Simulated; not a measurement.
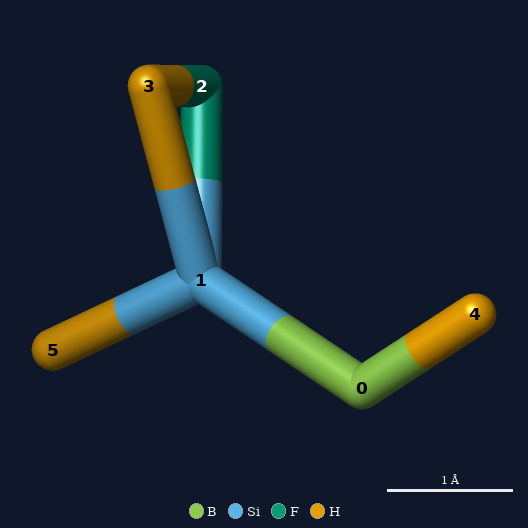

The picture shows the input geometry. Atoms are numbered from 0, in the order of the input.

Input file:

```yaml
crystal:
  periodic: [false, false, false]
  atoms:
    - {symbol: B, position_ang: [0.299293, -0.497581, -0.892102]}
    - {symbol: Si, position_ang: [-0.245874, 0.360365, 0.708752]}
    - {symbol: F, position_ang: [-0.037875, 1.911886, 1.011350]}
    - {symbol: H, position_ang: [0.767489, 1.578878, 1.273254]}
    - {symbol: H, position_ang: [0.837867, 0.098556, -1.772064]}
    - {symbol: H, position_ang: [-0.920493, -0.205120, 1.900222]}
basis:
  gaussian: {orbitals: def2-SVP}
magnetization: {spin_polarized: true, initial_magnetization: 1}
hamiltonian: {xc: pbe, dispersion: d4}
relax: {f_tol: 0.03, max_steps: 250}
```

It was started with:

```sh
dft run in.yaml --threads 2 --pin off --events-out ev --progress --plain --max-ram 4352MiB
```

What the program printed (its end):

```
mean field -11302.60392451 eV, -415.3630330457 hartree, gradient 2.5e-5 eV, S^2 0.756200; 4 other end points of the search recorded, 0 dependent functions left out
the calculation of the forces begins
reference -11302.60395590 eV, -415.3630341993 hartree; 16, 15 occupied and 45, 46 virtual orbitals, 672 factors
Total energy: -11302.69184095 eV, -415.3662639151 hartree
Atom 0 at     0.299246    -0.380769    -0.970259 Å, force    -0.001671    -0.012013    -0.009651 eV/Å
Atom 1 at     0.357922    -0.064883     0.889039 Å, force     0.003961     0.015822     0.012926 eV/Å
Atom 2 at    -0.108538     2.540204     1.460470 Å, force    -0.000270    -0.004468     0.001293 eV/Å
Atom 3 at     0.691594     2.130431     1.755561 Å, force     0.002044    -0.002224    -0.002402 eV/Å
Atom 4 at     0.530805    -0.518359    -2.148550 Å, force    -0.000373     0.005001     0.001433 eV/Å
Atom 5 at    -1.070622    -0.459640     1.243152 Å, force    -0.003691    -0.002119    -0.003599 eV/Å
Dipole moment:     0.169570    -0.109124    -0.073218 e Å
```

Timing: the calculation behind this (6 atoms in its input) took 25 s of wall time on 2 threads of Arm Neoverse V1. The host was shared with other jobs. The program was a development build.
